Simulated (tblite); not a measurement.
## C₂H₇O₂Si: geometry relaxation (part 1 of 3)

- system: C₂H₇O₂Si, multiplicity 2, SMILES CO[SiH]OC
- method: GFN2-xTB geometry optimisation, gas phase (tblite 0.8.0)

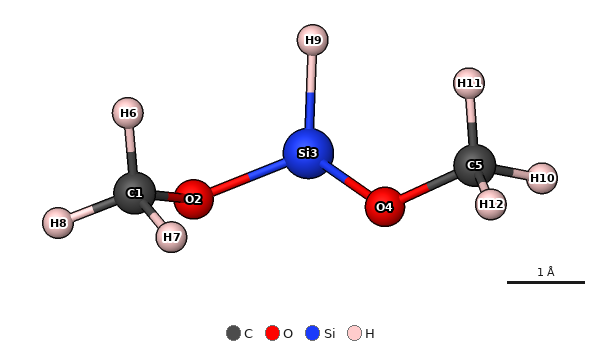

**Figure 1.** The input geometry (ball-and-stick view, seen at a tilt; atoms are numbered from 1 in the order of the input).

### Input file
```
{"job": {"kind": "relax", "xc": "GFN2-xTB", "basis": "xTB"}, "charge": 0, "multiplicity": 2}
C      2.230800     0.372100    -0.401100
O      1.630900    -0.643400     0.339400
Si     0.118100    -0.651900     0.951300
O     -0.947100    -0.449000    -0.346000
C     -2.227700     0.091000    -0.288500
H      2.164500     1.349600     0.119700
H      1.711700     0.498700    -1.382200
H      3.283500     0.144000    -0.574000
H     -0.121200     0.495700     1.885900
H     -2.991300    -0.637200     0.044800
H     -2.292000     0.976200     0.354000
H     -2.506400     0.406200    -1.318200
```

The first line tells a small driver script what to run in tblite; the rest is the geometry in Å.

Run on 1 CPU thread, shared host.

Launch command:
```bash
OMP_NUM_THREADS=1 python <driver script> task.json out
```

### What the program printed
```
step      E/eV     max force
  0    -482.30626    1.160
  1    -482.36656    0.599
  2    -482.38482    0.339
  3    -482.39126    0.175
  4    -482.39376    0.112
  5    -482.39517    0.111
  6    -482.39695    0.123
  7    -482.39817    0.108
  8    -482.39926    0.096
  9    -482.40051    0.114
 10    -482.40229    0.180
 11    -482.40429    0.169
 12    -482.40618    0.118
 13    -482.40800    0.109
 14    -482.41041    0.179
 15    -482.41402    0.272
 16    -482.41801    0.245
 17    -482.42137    0.167
 18    -482.42408    0.170
 19    -482.42624    0.159
 20    -482.42840    0.172
 21    -482.43036    0.112
 22    -482.43165    0.081
 23    -482.43238    0.111
 24    -482.43314    0.095
 25    -482.43385    0.066
 26    -482.43440    0.035
 27    -482.43449    0.033
 28    -482.43460    0.026
 29    -482.43469    0.025
 30    -482.43476    0.021
 31    -482.43482    0.019
 32    -482.43489    0.022
 33    -482.43501    0.029
 34    -482.43523    0.040
 35    -482.43550    0.043
 36    -482.43568    0.033
 37    -482.43577    0.020
 38    -482.43582    0.018
 39    -482.43587    0.017
 40    -482.43592    0.019
 41    -482.43596    0.019
 42    -482.43602    0.021
 43    -482.43612    0.031
 44    -482.43631    0.041
 45    -482.43666    0.046
 46    -482.43705    0.043
 47    -482.43733    0.046
 48    -482.43758    0.042
 49    -482.43787    0.041
 50    -482.43815    0.051
 51    -482.43845    0.045
 52    -482.43882    0.063
 53    -482.43934    0.053
 54    -482.44001    0.066
 55    -482.44081    0.066
 56    -482.44061    0.111
 57    -482.44125    0.023
 58    -482.44131    0.019
 59    -482.44137    0.017
 60    -482.44139    0.013
 61    -482.44142    0.009
```

### Trajectory as extended XYZ (Å, eV, eV/Å), 62 frames, from step=0 to step=61
```
12
Properties=species:S:1:pos:R:3:forces:R:3 step=0 energy=-482.30626
C     2.2308    0.3721   -0.4011   -0.3820   0.8790  -0.6370
O     1.6309   -0.6434    0.3394   -0.4000  -0.2270   0.4020
Si    0.1181   -0.6519    0.9513   -0.3760   0.6560  -0.8250
O    -0.9471   -0.4490   -0.3460    0.5060  -0.0090   1.0440
C    -2.2277    0.0910   -0.2885   -0.4930   0.0770  -0.6370
H     2.1645    1.3496    0.1197    0.0600  -0.4100  -0.1170
H     1.7117    0.4987   -1.3822    0.3660  -0.1410   0.5260
H     3.2835    0.1440   -0.5740   -0.1060  -0.1630   0.0550
H    -0.1212    0.4957    1.8859    0.1070  -0.4700  -0.3040
H    -2.9913   -0.6372    0.0448    0.4300   0.1180  -0.0140
H    -2.2920    0.9762    0.3540    0.1070  -0.1340   0.0470
H    -2.5064    0.4062   -1.3182    0.1800  -0.1760   0.4610
12
Properties=species:S:1:pos:R:3:forces:R:3 step=1 energy=-482.36656
C     2.2254    0.3846   -0.4102   -0.0280   0.1080  -0.0700
O     1.6252   -0.6466    0.3452   -0.1090   0.1410   0.0430
Si    0.1128   -0.6425    0.9395   -0.2100   0.4450  -0.3410
O    -0.9399   -0.4491   -0.3311   -0.1220   0.1620   0.5010
C    -2.2347    0.0921   -0.2976    0.0550   0.0200  -0.0400
H     2.1654    1.3437    0.1180    0.0120  -0.1220  -0.0020
H     1.7170    0.4967   -1.3747    0.1010  -0.0680   0.0940
H     3.2820    0.1417   -0.5732   -0.2530  -0.0910   0.0510
H    -0.1197    0.4890    1.8815    0.0840  -0.3590  -0.2280
H    -2.9851   -0.6355    0.0446    0.3000   0.0130  -0.0070
H    -2.2904    0.9742    0.3547    0.0630  -0.1740  -0.0380
H    -2.5038    0.4037   -1.3116    0.1080  -0.0770   0.0370
12
Properties=species:S:1:pos:R:3:forces:R:3 step=2 energy=-482.38482
C     2.2238    0.3891   -0.4133    0.0190  -0.1340   0.1380
O     1.6219   -0.6443    0.3471   -0.0510   0.2090  -0.0580
Si    0.1075   -0.6317    0.9304    0.0350   0.1930  -0.0260
O    -0.9411   -0.4458   -0.3182   -0.2870   0.1680   0.0640
C    -2.2349    0.0927   -0.3001    0.1220   0.0180   0.1200
H     2.1658    1.3402    0.1177    0.0020   0.0330   0.0510
H     1.7200    0.4950   -1.3714   -0.0180  -0.0250  -0.1090
H     3.2765    0.1394   -0.5720   -0.1600  -0.0900   0.0310
H    -0.1177    0.4805    1.8761    0.0530  -0.1910  -0.1020
H    -2.9779   -0.6349    0.0444    0.1850  -0.0620   0.0130
H    -2.2889    0.9703    0.3540    0.0170  -0.0820  -0.0090
H    -2.5011    0.4017   -1.3096    0.0840  -0.0370  -0.1130
12
Properties=species:S:1:pos:R:3:forces:R:3 step=3 energy=-482.39126
C     2.2231    0.3892   -0.4125   -0.0240  -0.0990   0.0940
O     1.6195   -0.6403    0.3471   -0.0240   0.1490  -0.0570
Si    0.1064   -0.6245    0.9265    0.0590   0.0240   0.0370
O    -0.9459   -0.4419   -0.3123   -0.1270   0.0940  -0.0760
C    -2.2335    0.0934   -0.2995    0.0130   0.0420   0.0680
H     2.1660    1.3393    0.1184    0.0060   0.0680   0.0500
H     1.7209    0.4939   -1.3718   -0.0240  -0.0100  -0.1070
H     3.2721    0.1369   -0.5711   -0.0630  -0.1010   0.0230
H    -0.1161    0.4741    1.8724    0.0300  -0.0560   0.0050
H    -2.9720   -0.6358    0.0446    0.1010  -0.0950   0.0290
H    -2.2880    0.9677    0.3538   -0.0180   0.0120   0.0380
H    -2.4986    0.4002   -1.3105    0.0720  -0.0290  -0.1020
12
Properties=species:S:1:pos:R:3:forces:R:3 step=4 energy=-482.39376
C     2.2220    0.3881   -0.4110   -0.0330   0.0090   0.0010
O     1.6179   -0.6362    0.3464   -0.0210   0.0570  -0.0200
Si    0.1067   -0.6212    0.9251    0.0010  -0.0510   0.0120
O    -0.9493   -0.4389   -0.3109    0.0330   0.0440  -0.0780
C    -2.2333    0.0945   -0.2987   -0.0520   0.0410   0.0060
H     2.1663    1.3400    0.1194    0.0130   0.0470   0.0220
H     1.7212    0.4932   -1.3735   -0.0020  -0.0020  -0.0540
H     3.2694    0.1339   -0.5703   -0.0220  -0.1000   0.0210
H    -0.1148    0.4706    1.8711    0.0160   0.0150   0.0630
H    -2.9677   -0.6378    0.0453    0.0550  -0.0920   0.0310
H    -2.2880    0.9670    0.3546   -0.0410   0.0570   0.0550
H    -2.4962    0.3990   -1.3124    0.0540  -0.0250  -0.0590
12
Properties=species:S:1:pos:R:3:forces:R:3 step=5 energy=-482.39517
C     2.2209    0.3880   -0.4105   -0.0190   0.0700  -0.0530
O     1.6166   -0.6332    0.3457   -0.0260  -0.0030   0.0070
Si    0.1067   -0.6203    0.9244   -0.0400  -0.0650   0.0010
O    -0.9503   -0.4365   -0.3113    0.0870   0.0360  -0.0580
C    -2.2342    0.0958   -0.2982   -0.0460   0.0220  -0.0220
H     2.1666    1.3411    0.1203    0.0170   0.0230  -0.0050
H     1.7213    0.4928   -1.3753    0.0120   0.0050  -0.0160
H     3.2675    0.1305   -0.5694   -0.0110  -0.0860   0.0200
H    -0.1139    0.4690    1.8715    0.0100   0.0330   0.0780
H    -2.9645   -0.6405    0.0462    0.0350  -0.0700   0.0240
H    -2.2888    0.9677    0.3559   -0.0520   0.0560   0.0430
H    -2.4940    0.3979   -1.3143    0.0330  -0.0200  -0.0200
12
Properties=species:S:1:pos:R:3:forces:R:3 step=6 energy=-482.39695
C     2.2193    0.3891   -0.4107    0.0040   0.0920  -0.0810
O     1.6144   -0.6292    0.3450   -0.0300  -0.0550   0.0300
Si    0.1057   -0.6203    0.9236   -0.0760  -0.0490   0.0010
O    -0.9502   -0.4322   -0.3132    0.1080   0.0470  -0.0240
C    -2.2358    0.0978   -0.2978   -0.0060  -0.0110  -0.0360
H     2.1675    1.3430    0.1213    0.0230  -0.0040  -0.0410
H     1.7217    0.4924   -1.3780    0.0210   0.0200   0.0200
H     3.2645    0.1242   -0.5679   -0.0050  -0.0540   0.0150
H    -0.1124    0.4674    1.8737    0.0040   0.0270   0.0750
H    -2.9593   -0.6456    0.0478    0.0220  -0.0250   0.0050
H    -2.2910    0.9695    0.3585   -0.0620   0.0220   0.0020
H    -2.4904    0.3960   -1.3174   -0.0040  -0.0100   0.0330
12
Properties=species:S:1:pos:R:3:forces:R:3 step=7 energy=-482.39817
C     2.2183    0.3911   -0.4119    0.0130   0.0460  -0.0540
O     1.6123   -0.6269    0.3447   -0.0310  -0.0540   0.0260
Si    0.1038   -0.6211    0.9234   -0.0670  -0.0150   0.0140
O    -0.9487   -0.4279   -0.3152    0.0860   0.0650  -0.0030
C    -2.2368    0.0991   -0.2977    0.0330  -0.0310  -0.0260
H     2.1686    1.3446    0.1214    0.0260  -0.0120  -0.0590
H     1.7222    0.4926   -1.3800    0.0170   0.0320   0.0260
H     3.2620    0.1185   -0.5664   -0.0010  -0.0230   0.0070
H    -0.1112    0.4666    1.8767    0.0000   0.0040   0.0590
H    -2.9550   -0.6498    0.0491    0.0200   0.0100  -0.0120
H    -2.2938    0.9712    0.3604   -0.0610  -0.0180  -0.0360
H    -2.4878    0.3944   -1.3193   -0.0340  -0.0020   0.0580
12
Properties=species:S:1:pos:R:3:forces:R:3 step=8 energy=-482.39926
C     2.2176    0.3930   -0.4135    0.0100  -0.0290  -0.0020
O     1.6098   -0.6256    0.3448   -0.0290  -0.0250   0.0100
Si    0.1012   -0.6222    0.9237   -0.0280   0.0220   0.0300
O    -0.9460   -0.4227   -0.3175    0.0480   0.0820   0.0080
C    -2.2369    0.0997   -0.2980    0.0570  -0.0370  -0.0070
H     2.1700    1.3459    0.1204    0.0260  -0.0110  -0.0620
H     1.7229    0.4934   -1.3815    0.0060   0.0360   0.0150
H     3.2599    0.1130   -0.5651    0.0020   0.0020  -0.0030
H    -0.1101    0.4659    1.8804   -0.0030  -0.0230   0.0390
H    -2.9507   -0.6535    0.0500    0.0220   0.0270  -0.0230
H    -2.2975    0.9722    0.3612   -0.0530  -0.0500  -0.0620
H    -2.4862    0.3930   -1.3200   -0.0570   0.0050   0.0570
12
Properties=species:S:1:pos:R:3:forces:R:3 step=9 energy=-482.40051
C     2.2170    0.3944   -0.4152    0.0020  -0.1020   0.0510
O     1.6066   -0.6245    0.3450   -0.0200   0.0130  -0.0100
Si    0.0979   -0.6230    0.9249    0.0230   0.0570   0.0440
O    -0.9420   -0.4154   -0.3199    0.0080   0.0920   0.0140
C    -2.2359    0.0996   -0.2984    0.0610  -0.0300   0.0090
H     2.1722    1.3473    0.1181    0.0250  -0.0090  -0.0530
H     1.7236    0.4950   -1.3830   -0.0060   0.0320   0.0010
H     3.2577    0.1070   -0.5637    0.0060   0.0230  -0.0130
H    -0.1091    0.4647    1.8855   -0.0080  -0.0470   0.0220
H    -2.9456   -0.6570    0.0506    0.0230   0.0250  -0.0290
H    -2.3026    0.9724    0.3609   -0.0380  -0.0660  -0.0710
H    -2.4856    0.3916   -1.3197   -0.0760   0.0110   0.0340
12
Properties=species:S:1:pos:R:3:forces:R:3 step=10 energy=-482.40229
C     2.2160    0.3948   -0.4170   -0.0060  -0.1550   0.0910
O     1.6014   -0.6230    0.3452    0.0030   0.0480  -0.0260
Si    0.0935   -0.6230    0.9272    0.0800   0.0870   0.0490
O    -0.9356   -0.4029   -0.3229   -0.0290   0.0940   0.0200
C    -2.2337    0.0990   -0.2991    0.0380  -0.0110   0.0180
H     2.1758    1.3489    0.1135    0.0230  -0.0110  -0.0310
H     1.7247    0.4979   -1.3848   -0.0180   0.0140  -0.0100
H     3.2547    0.0988   -0.5619    0.0110   0.0400  -0.0260
H    -0.1077    0.4622    1.8934   -0.0170  -0.0630   0.0130
H    -2.9378   -0.6617    0.0508    0.0220   0.0020  -0.0290
H    -2.3109    0.9716    0.3592   -0.0160  -0.0600  -0.0570
H    -2.4864    0.3898   -1.3186   -0.0910   0.0150  -0.0110
12
Properties=species:S:1:pos:R:3:forces:R:3 step=11 energy=-482.40429
C     2.2147    0.3931   -0.4181   -0.0060  -0.1450   0.0870
O     1.5953   -0.6207    0.3454    0.0360   0.0540  -0.0270
Si    0.0894   -0.6214    0.9305    0.1080   0.0930   0.0350
O    -0.9278   -0.3865   -0.3258   -0.0480   0.0850   0.0280
C    -2.2306    0.0980   -0.3001   -0.0080   0.0150   0.0080
H     2.1806    1.3502    0.1074    0.0190  -0.0220  -0.0010
H     1.7259    0.5016   -1.3868   -0.0240  -0.0170  -0.0090
H     3.2514    0.0897   -0.5603    0.0190   0.0460  -0.0380
H    -0.1065    0.4580    1.9032   -0.0270  -0.0570   0.0220
H    -2.9282   -0.6673    0.0505    0.0200  -0.0360  -0.0240
H    -2.3211    0.9695    0.3562    0.0050  -0.0290  -0.0220
H    -2.4891    0.3879   -1.3171   -0.0950   0.0120  -0.0590
12
Properties=species:S:1:pos:R:3:forces:R:3 step=12 energy=-482.40618
C     2.2134    0.3897   -0.4183    0.0100  -0.0700   0.0360
O     1.5901   -0.6182    0.3454    0.0680   0.0240  -0.0080
Si    0.0870   -0.6180    0.9339    0.0940   0.0710   0.0060
O    -0.9207   -0.3691   -0.3273   -0.0430   0.0680   0.0300
C    -2.2282    0.0974   -0.3014   -0.0590   0.0350  -0.0140
H     2.1857    1.3507    0.1014    0.0150  -0.0360   0.0280
H     1.7269    0.5047   -1.3883   -0.0230  -0.0510   0.0040
H     3.2487    0.0820   -0.5595    0.0290   0.0400  -0.0460
H    -0.1059    0.4530    1.9131   -0.0350  -0.0290   0.0460
H    -2.9185   -0.6733    0.0497    0.0160  -0.0690  -0.0180
H    -2.3308    0.9671    0.3530    0.0120   0.0140   0.0190
H    -2.4936    0.3862   -1.3166   -0.0830   0.0020  -0.0840
12
Properties=species:S:1:pos:R:3:forces:R:3 step=13 energy=-482.40800
C     2.2125    0.3858   -0.4181    0.0350   0.0290  -0.0330
O     1.5867   -0.6157    0.3455    0.0860  -0.0250   0.0230
Si    0.0864   -0.6132    0.9367    0.0480   0.0340  -0.0280
O    -0.9150   -0.3520   -0.3277   -0.0240   0.0500   0.0270
C    -2.2272    0.0974   -0.3031   -0.0940   0.0430  -0.0340
H     2.1905    1.3502    0.0964    0.0100  -0.0450   0.0500
H     1.7274    0.5065   -1.3892   -0.0200  -0.0780   0.0210
H     3.2467    0.0758   -0.5597    0.0410   0.0280  -0.0510
H    -0.1060    0.4477    1.9230   -0.0370   0.0060   0.0720
H    -2.9093   -0.6800    0.0486    0.0150  -0.0810  -0.0150
H    -2.3393    0.9651    0.3503    0.0020   0.0500   0.0480
H    -2.4994    0.3846   -1.3175   -0.0610  -0.0110  -0.0790
12
Properties=species:S:1:pos:R:3:forces:R:3 step=14 energy=-482.41041
C     2.2122    0.3812   -0.4185    0.0660   0.1300  -0.1030
O     1.5842   -0.6129    0.3461    0.0950  -0.0770   0.0580
Si    0.0866   -0.6062    0.9397   -0.0210  -0.0050  -0.0660
O    -0.9086   -0.3288   -0.3276   -0.0060   0.0340   0.0190
C    -2.2276    0.0983   -0.3058   -0.1090   0.0400  -0.0440
H     2.1970    1.3486    0.0911    0.0070  -0.0460   0.0700
H     1.7275    0.5070   -1.3902   -0.0160  -0.1020   0.0340
H     3.2451    0.0684   -0.5611    0.0560   0.0140  -0.0590
H    -0.1069    0.4409    1.9370   -0.0350   0.0380   0.0910
H    -2.8970   -0.6901    0.0467    0.0160  -0.0700  -0.0170
H    -2.3502    0.9634    0.3479   -0.0260   0.0730   0.0600
H    -2.5081    0.3823   -1.3202   -0.0280  -0.0280  -0.0450
12
Properties=species:S:1:pos:R:3:forces:R:3 step=15 energy=-482.41402
C     2.2131    0.3757   -0.4203    0.0950   0.2060  -0.1500
O     1.5822   -0.6094    0.3479    0.0900  -0.1130   0.0920
Si    0.0868   -0.5950    0.9432   -0.1020  -0.0360  -0.1040
O    -0.8994   -0.2916   -0.3272   -0.0060   0.0210   0.0070
C    -2.2302    0.1006   -0.3104   -0.0890   0.0210  -0.0320
H     2.2073    1.3455    0.0845    0.0040  -0.0350   0.0870
H     1.7272    0.5056   -1.3914   -0.0150  -0.1210   0.0410
H     3.2435    0.0572   -0.5646    0.0730   0.0020  -0.0710
H    -0.1090    0.4307    1.9606   -0.0240   0.0560   0.0860
H    -2.8773   -0.7073    0.0434    0.0250  -0.0220  -0.0270
H    -2.3680    0.9620    0.3450   -0.0750   0.0700   0.0490
H    -2.5221    0.3782   -1.3257    0.0230  -0.0500   0.0210
12
Properties=species:S:1:pos:R:3:forces:R:3 step=16 energy=-482.41801
C     2.2160    0.3715   -0.4240    0.0990   0.1860  -0.1250
O     1.5822   -0.6066    0.3514    0.0630  -0.0930   0.0980
Si    0.0864   -0.5819    0.9455   -0.1450  -0.0440  -0.1130
O    -0.8905   -0.2479   -0.3265   -0.0280   0.0160  -0.0130
C    -2.2348    0.1038   -0.3157   -0.0320  -0.0050   0.0090
H     2.2191    1.3413    0.0791    0.0060  -0.0070   0.0880
H     1.7261    0.5013   -1.3924   -0.0180  -0.1180   0.0300
H     3.2433    0.0450   -0.5705    0.0810   0.0000  -0.0810
H    -0.1120    0.4194    1.9890   -0.0040   0.0410   0.0390
H    -2.8540   -0.7277    0.0388    0.0330   0.0520  -0.0380
H    -2.3895    0.9613    0.3425   -0.1310   0.0340   0.0150
H    -2.5383    0.3725   -1.3323    0.0770  -0.0630   0.0900
12
Properties=species:S:1:pos:R:3:forces:R:3 step=17 energy=-482.42137
C     2.2201    0.3710   -0.4276    0.0690   0.0710  -0.0370
O     1.5851   -0.6060    0.3552    0.0180  -0.0200   0.0700
Si    0.0853   -0.5730    0.9445   -0.1060  -0.0380  -0.0760
O    -0.8874   -0.2201   -0.3254   -0.0200   0.0160  -0.0450
C    -2.2393    0.1063   -0.3187    0.0220  -0.0070   0.0470
H     2.2265    1.3379    0.0786    0.0130   0.0230   0.0650
H     1.7244    0.4950   -1.3924   -0.0210  -0.0870   0.0120
H     3.2455    0.0388   -0.5768    0.0680   0.0090  -0.0790
H    -0.1146    0.4126    2.0073    0.0140   0.0080  -0.0230
H    -2.8389   -0.7399    0.0348    0.0130   0.0830  -0.0290
H    -2.4047    0.9617    0.3416   -0.1660  -0.0040  -0.0180
H    -2.5480    0.3678   -1.3361    0.0970  -0.0540   0.1130
12
Properties=species:S:1:pos:R:3:forces:R:3 step=18 energy=-482.42408
C     2.2241    0.3721   -0.4305    0.0230  -0.0500   0.0570
O     1.5875   -0.6057    0.3590   -0.0160   0.0580   0.0300
Si    0.0828   -0.5685    0.9422   -0.0240  -0.0160  -0.0320
O    -0.8863   -0.2029   -0.3261   -0.0070   0.0220  -0.0480
C    -2.2420    0.1081   -0.3194    0.0560   0.0040   0.0640
H     2.2312    1.3364    0.0802    0.0220   0.0260   0.0250
H     1.7228    0.4890   -1.3924   -0.0150  -0.0510   0.0090
H     3.2483    0.0351   -0.5824    0.0380   0.0270  -0.0660
H    -0.1160    0.4087    2.0181    0.0230  -0.0310  -0.0800
H    -2.8295   -0.7461    0.0319   -0.0150   0.0700  -0.0060
H    -2.4175    0.9622    0.3412   -0.1640  -0.0290  -0.0330
H    -2.5516    0.3638   -1.3366    0.0800  -0.0290   0.0810
12
Properties=species:S:1:pos:R:3:forces:R:3 step=19 energy=-482.42624
C     2.2274    0.3724   -0.4321   -0.0130  -0.1170   0.1070
O     1.5881   -0.6041    0.3625   -0.0210   0.1010   0.0020
Si    0.0795   -0.5655    0.9401    0.0450   0.0030   0.0010
O    -0.8842   -0.1873   -0.3279   -0.0120   0.0330  -0.0250
C    -2.2429    0.1096   -0.3190    0.0610   0.0050   0.0600
H     2.2359    1.3360    0.0810    0.0300   0.0100  -0.0130
H     1.7216    0.4838   -1.3923   -0.0060  -0.0220   0.0200
H     3.2507    0.0313   -0.5876    0.0040   0.0400  -0.0460
H    -0.1163    0.4047    2.0260    0.0230  -0.0570  -0.1160
H    -2.8212   -0.7505    0.0297   -0.0290   0.0440   0.0160
H    -2.4319    0.9621    0.3401   -0.1340  -0.0380  -0.0290
H    -2.5527    0.3597   -1.3354    0.0510  -0.0020   0.0220
```

Timing: the GFN2-xTB geometry optimisation behind this (12 atoms in its input) took 0.66 s of wall time on one thread of AMD EPYC 7R43. The machine was shared, so the time is rough.
